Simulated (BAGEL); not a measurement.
# C3H4F2 (SMILES F[C@@H]1C[C@H]1F) at HF/STO-3G (density fitting with qzvpp-jkfit)

Aim: the energy change on altering one bond length of C3H4F2 at HF/STO-3G (density fitting with qzvpp-jkfit), from 2 runs. 

The results are computed with BAGEL 1.2.2.

2 further runs of the same task are left out: 2 set aside as unsound or not needed. Runs told in other sessions of the task aren't counted.

## Step 1: The system as given

The species is C3H4F2 (9 atoms), meant as a singlet with charge 0. As SMILES, `F[C@@H]1C[C@H]1F`. The shape is that of a GFN2-xTB optimisation.

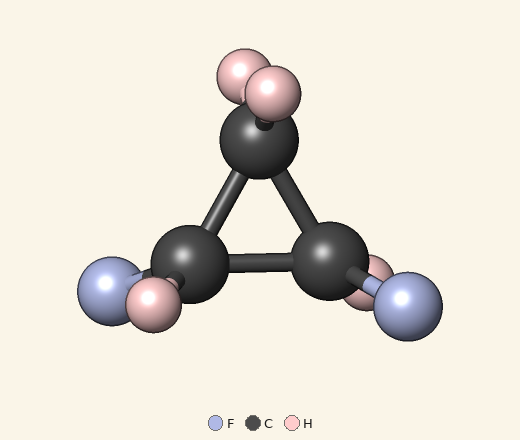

The structure, seen from a chosen angle (fluorine light blue, carbon dark grey, hydrogen pink).

## Step 2: A single-point energy at HF/STO-3G (density fitting with qzvpp-jkfit)

Contents of input.json:

```json
{ "bagel" : [

{
  "title" : "molecule",
  "basis" : "sto-3g",
  "df_basis" : "qzvpp-jkfit",
  "angstrom" : true,
  "geometry" : [
    { "atom" : "F", "xyz" : [      -0.332250,      -1.328030,      -1.395260 ] },
    { "atom" : "C", "xyz" : [      -0.048330,      -0.119140,      -0.839440 ] },
    { "atom" : "C", "xyz" : [       0.797220,      -0.086530,       0.397780 ] },
    { "atom" : "C", "xyz" : [      -0.671700,       0.198080,       0.479900 ] },
    { "atom" : "F", "xyz" : [      -1.069820,       1.480150,       0.698190 ] },
    { "atom" : "H", "xyz" : [       0.049100,       0.643150,      -1.601750 ] },
    { "atom" : "H", "xyz" : [       1.142820,      -1.024050,       0.803120 ] },
    { "atom" : "H", "xyz" : [       1.482250,       0.739030,       0.507490 ] },
    { "atom" : "H", "xyz" : [      -1.349280,      -0.502660,       0.949970 ] }
  ]
},

{ "title" : "hf" },

{ "title" : "print", "file" : "orbitals.molden", "orbitals" : true }

]}
```

Run with:

```
$ BAGEL_NUM_THREADS=1 BAGEL input.json > input.out
```

Output:

```text
* using 1 threads per process

  ===============================================================
  ===============================================================

  *** Geometry ***

  { "atom" : "F", "xyz" : [     -0.627862,     -2.509613,     -2.636659 ] },
  { "atom" : "C", "xyz" : [     -0.091330,     -0.225142,     -1.586312 ] },
  { "atom" : "C", "xyz" : [      1.506527,     -0.163518,      0.751695 ] },
  { "atom" : "C", "xyz" : [     -1.269329,      0.374317,      0.906880 ] },
  { "atom" : "F", "xyz" : [     -2.021667,      2.797078,      1.319388 ] },
  { "atom" : "H", "xyz" : [      0.092786,      1.215377,     -3.026869 ] },
  { "atom" : "H", "xyz" : [      2.159617,     -1.935174,      1.517677 ] },
  { "atom" : "H", "xyz" : [      2.801047,      1.396564,      0.959017 ] },
  { "atom" : "H", "xyz" : [     -2.549770,     -0.949890,      1.795183 ] },

  Number of auxiliary basis functions:      451

  Since a DF basis is specified, we compute 2- and 3-index integrals:
    o Being stored without compression. Storage requirement is 0.003 GB

  Number of basis functions:       29
  Number of electrons      :       40

    * METHOD: MOLECULE                             0.15

  *** RHF ***

  === Nuclear Repulsion ===
   177.8711566251

      * DIIS with orbital gradients will be used.

  === RHF iteration (sto-3g) ===
      0       -310.44890354          0.01980847           0.02
      1       -310.55680550          0.00494904           0.02
      2       -310.56433506          0.00130498           0.02
      3       -310.56514625          0.00016942           0.02
      4       -310.56515971          0.00004078           0.02
      5       -310.56516033          0.00000566           0.02
      6       -310.56516035          0.00000135           0.02
      7       -310.56516035          0.00000050           0.02
      8       -310.56516035          0.00000012           0.02
      9       -310.56516035          0.00000003           0.02
     10       -310.56516035          0.00000000           0.02
    * SCF iteration converged.

    * Permanent dipole moment:
           (   -0.245851,     0.026202,    -0.122032) a.u.

    * METHOD: HF                                   0.26

    * METHOD: PRINT                                0.00

  ===============================================================
```

It took 0.54 s on 1 thread of Arm Neoverse V1, shared host; peak memory 0.084 GiB.

## Step 3: The distorted shape at the same level

Contents of job.json:

```json
{ "bagel": [

{
  "title": "molecule",
  "basis": "sto-3g",
  "df_basis": "qzvpp-jkfit",
  "angstrom": "true",
  "geometry": [
    { "atom": "F", "xyz": [   -0.272534,   -1.520334,   -1.428002 ] },
    { "atom": "C", "xyz": [    0.011386,   -0.311444,   -0.872182 ] },
    { "atom": "C", "xyz": [    0.856936,   -0.278834,    0.365038 ] },
    { "atom": "C", "xyz": [   -0.611984,    0.005776,    0.447158 ] },
    { "atom": "F", "xyz": [   -1.069820,    1.480150,    0.698190 ] },
    { "atom": "H", "xyz": [    0.108816,    0.450846,   -1.634492 ] },
    { "atom": "H", "xyz": [    1.202536,   -1.216354,    0.770378 ] },
    { "atom": "H", "xyz": [    1.541966,    0.546726,    0.474748 ] },
    { "atom": "H", "xyz": [   -1.289564,   -0.694964,    0.917228 ] }
  ]
},
{ "title": "hf" },
{ "title": "print", "file": "orbitals.molden", "orbitals": "true" }

]}
```

Run with:

```
$ BAGEL_NUM_THREADS=1 BAGEL job.json > job.out
```

Output:

```text
* using 1 threads per process

  ===============================================================
  ===============================================================

  *** Geometry ***

  { "atom" : "F", "xyz" : [     -0.515015,     -2.873015,     -2.698533 ] },
  { "atom" : "C", "xyz" : [      0.021516,     -0.588544,     -1.648185 ] },
  { "atom" : "C", "xyz" : [      1.619374,     -0.526920,      0.689822 ] },
  { "atom" : "C", "xyz" : [     -1.156482,      0.010915,      0.845006 ] },
  { "atom" : "F", "xyz" : [     -2.021667,      2.797078,      1.319388 ] },
  { "atom" : "H", "xyz" : [      0.205632,      0.851975,     -3.088742 ] },
  { "atom" : "H", "xyz" : [      2.272464,     -2.298576,      1.455803 ] },
  { "atom" : "H", "xyz" : [      2.913893,      1.033162,      0.897144 ] },
  { "atom" : "H", "xyz" : [     -2.436923,     -1.313292,      1.733310 ] },

  Number of auxiliary basis functions:      451

  Since a DF basis is specified, we compute 2- and 3-index integrals:
    o Being stored without compression. Storage requirement is 0.003 GB

  Number of basis functions:       29
  Number of electrons      :       40

    * METHOD: MOLECULE                             0.15

  *** RHF ***

  === Nuclear Repulsion ===
   172.5816108907

      * DIIS with orbital gradients will be used.

  === RHF iteration (sto-3g) ===
      0       -310.37672735          0.02300234           0.02
      1       -310.52422014          0.00667732           0.02
      2       -310.53662699          0.00158844           0.02
      3       -310.53773208          0.00025111           0.02
      4       -310.53775550          0.00006326           0.02
      5       -310.53775731          0.00001024           0.02
      6       -310.53775736          0.00000284           0.02
      7       -310.53775737          0.00000107           0.02
      8       -310.53775737          0.00000034           0.02
      9       -310.53775737          0.00000010           0.02
     10       -310.53775737          0.00000004           0.02
     11       -310.53775737          0.00000002           0.02
     12       -310.53775737          0.00000001           0.02
    * SCF iteration converged.

    * Permanent dipole moment:
           (   -0.295308,     0.103385,    -0.090296) a.u.

    * METHOD: HF                                   0.28

    * METHOD: PRINT                                0.00

  ===============================================================
```

It took 0.56 s on 1 thread of Arm Neoverse V1, shared host; peak memory 0.084 GiB.

## Step 4: What came out

At HF/STO-3G (density fitting with qzvpp-jkfit):

| quantity | value |
| --- | --- |
| first shape: total energy | -310.56516 Eh |
| first shape: dipole moment | 0.70 D |
| first shape: HOMO energy | -9.31 eV |
| first shape: LUMO energy | 13.00 eV |
| first shape: HOMO–LUMO gap | 22.31 eV |
| distorted shape: total energy | -310.53776 Eh |
| distorted shape: dipole moment | 0.83 D |
| distorted shape: HOMO energy | -9.70 eV |
| distorted shape: LUMO energy | 10.82 eV |
| distorted shape: HOMO–LUMO gap | 20.52 eV |
| energy change with the C4–F5 bond stretched from 1.360 to 1.564 Å | 0.746 eV |

With the C4–F5 bond stretched from 1.360 to 1.564 Å the energy rises by 0.75 eV (71.9 kJ/mol). The first shape isn't relaxed at this level, so the change isn't measured from a minimum. The minimal basis adds a large error of its own.
